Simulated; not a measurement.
CH₂Cl (charge −1)

Input

```
crystal:
  periodic: [false, false, false]
  atoms:
    - {symbol: C, position_ang: [-0.958200, 0.804730, -0.657398]}
    - {symbol: Cl, position_ang: [-1.397273, 1.218557, 1.193870]}
    - {symbol: H, position_ang: [-1.785996, 1.359363, -1.147049]}
    - {symbol: H, position_ang: [-1.330230, -0.241047, -0.681202]}
basis:
  gaussian: {orbitals: def2-TZVPD}
total_charge: -1
output: {forces: true, orbitals: {seedname: orbitals}}
hamiltonian: {xc: pbe0}
```

Run with:

```sh
dft run input.yaml --threads 1 --pin off --max-ram 2610MiB --events-out events.jsonl --progress --plain --runs-dir runs
```

Geometry: r2SCAN-D4/def2-TZVPD; the highest occupied orbital lies above zero, a sign that basis and functional describe the outermost electron poorly.

Computed with an electronic-structure code, the program, isolated molecule in a Gaussian basis; Kohn-Sham density functional theory, functional PBE0.

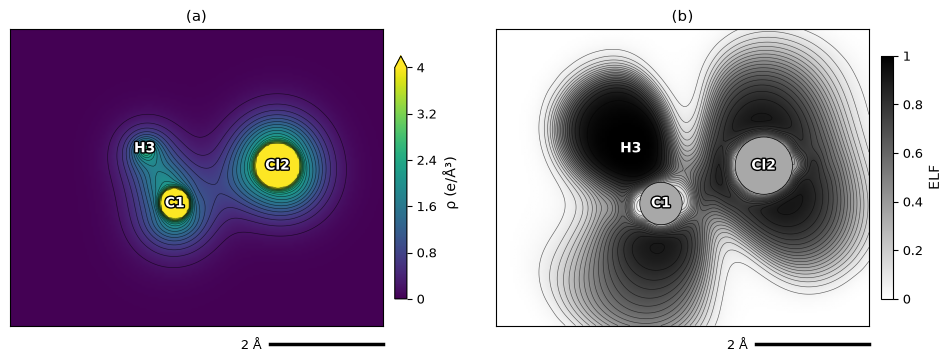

Figure 1. (a) total electron density; (b) ELF on the plane of atoms Cl2, C1 and H3. Grey discs cover the atomic cores in the ELF map.

Question: Read the bonding off the picture.

Answer: The section cuts through C, Cl and H sites.
C–Cl (1.95 Å): the density is about 0.92 e/Å³ at the midpoint, with its minimum of 0.82 e/Å³ about 0.8 Å from C; the ELF peaks at about 0.85 between the atoms; localised, covalent bonding.
C–H (1.11 Å): ρ at the midpoint is about 1.9 e/Å³; the ELF climbs to about 1 towards the hydrogen, as it does in any bond to H: a covalent bond by its length.
The ELF also peaks beside Cl2, away from the bonds: lone-pair regions.

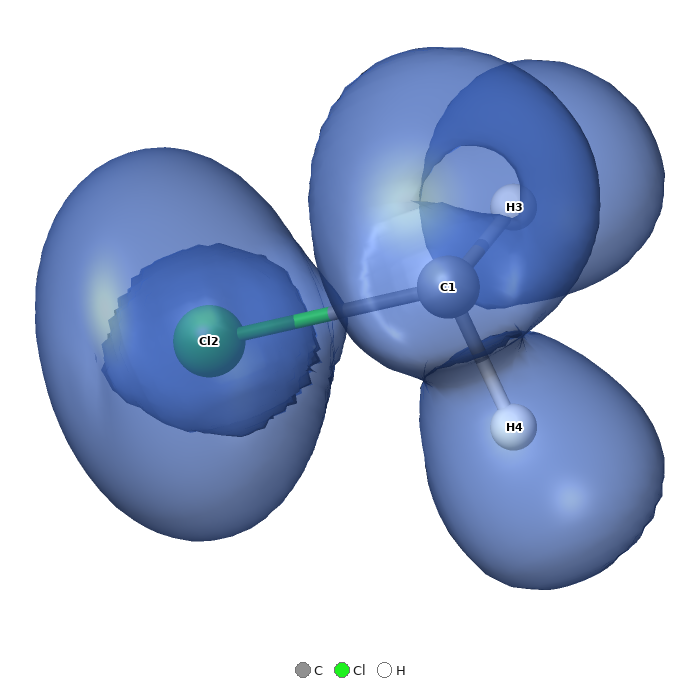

Figure 2. Isosurface of the electron localisation function at 0.75 (blue), seen at a tilt. Only the valence region is drawn (cores and ρ < 0.01 e/Å³ removed).

Question: What do the ELF domains correspond to?

Answer: At this value the surface marks out one region on Cl in which the atom's valence shell and bonds are merged and one joined region spread over several atoms (C, H), in which their bonds and any lone pairs are merged.

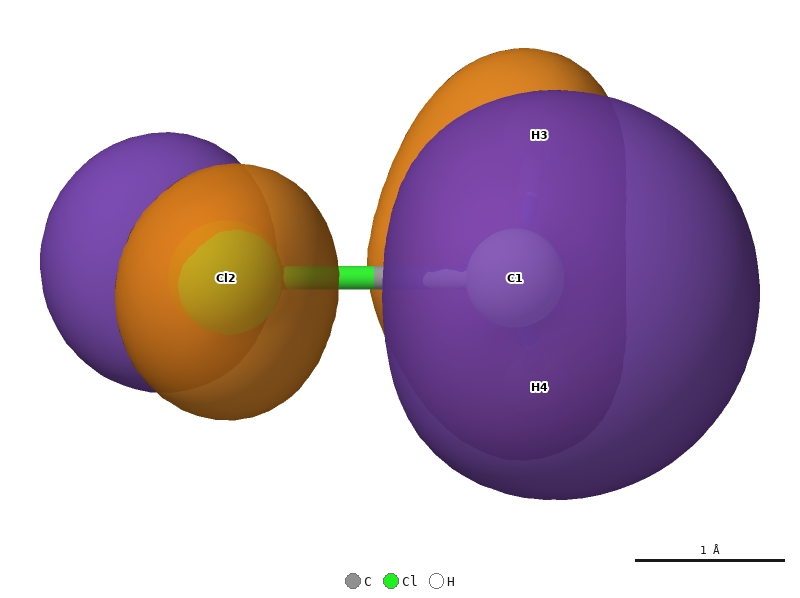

Figure 3. The HOMO at ±0.1 Å⁻³ᐟ² (orange and purple are the two phases), seen at a tilt.

Question: Where does this orbital lie, and at what energy?

Answer: Its weight (Hirshfeld) is mainly on C1 (70 %), Cl2 (15 %), H3 (5 %) and H4 (5 %). Its energy is 0.55 eV.

Cost: the run behind this (4 atoms in its input) took 1.2 s of wall time on one thread of Intel Xeon Platinum 8488C (Sapphire Rapids). The host was shared with other jobs. The program was a development build.
